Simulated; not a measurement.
# A free-standing Mn layer: spin-wave dispersion

A single flat layer of Mn atoms on a square lattice, 2.41 Å apart. Magnons computed with PBE, from exchange couplings between the atomic moments.

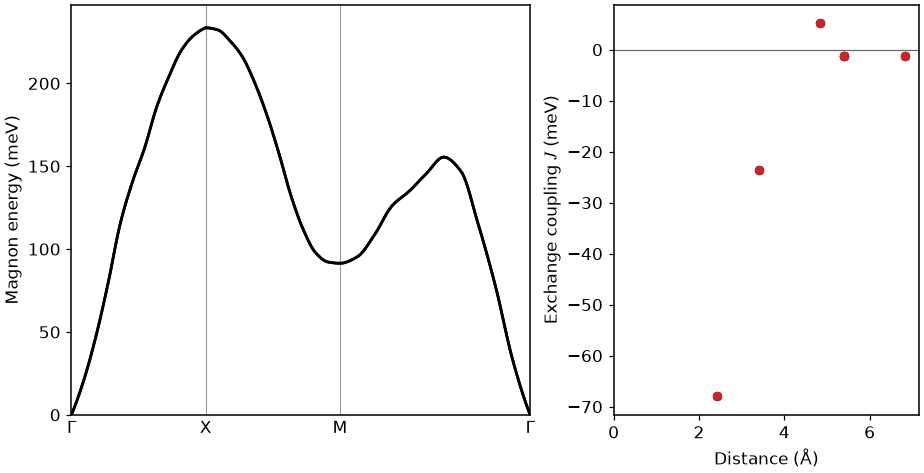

The order computed is antiferromagnetic, with moments of 3.14 μB on Mn. Of the magnetic orders that were compared for this material it has the lowest energy; the real crystal may still order differently. Two branches, one for each magnetic atom of the cell and coinciding, reach up to 233.5 meV, at X. From Γ towards X the energy starts out roughly in proportion to the wavevector, as it should in an antiferromagnet. The right-hand panel shows the strongest couplings. The largest, −67.9 meV between Mn atoms 2.41 Å apart, favours antiparallel moments. Energies are minus the sum of J e·e′ over all pairs, each counted twice, with unit vectors e. The energy of a magnon is set by couplings divided by the moment that turns. Here that is 3.9 μB an atom, more than the 3.1 μB inside the region counted as the atom: part of the spin density lies outside it. Spin–orbit coupling, which would open a small gap at Γ, and the damping by electron–hole excitations are left out. In a metal that damping can wash out the upper part of the spectrum.

This is a model lattice, made to study magnetism, not a known crystal.

Run time: 4.5 min on 4 threads of Arm Neoverse V1, shared host (SCF, exchange couplings and bands, from a saved state, PBE, spin-polarised, Mn, 2 atoms, k-mesh 9×18×1, cutoff 420 eV). The earlier runs whose files it reads are not counted.
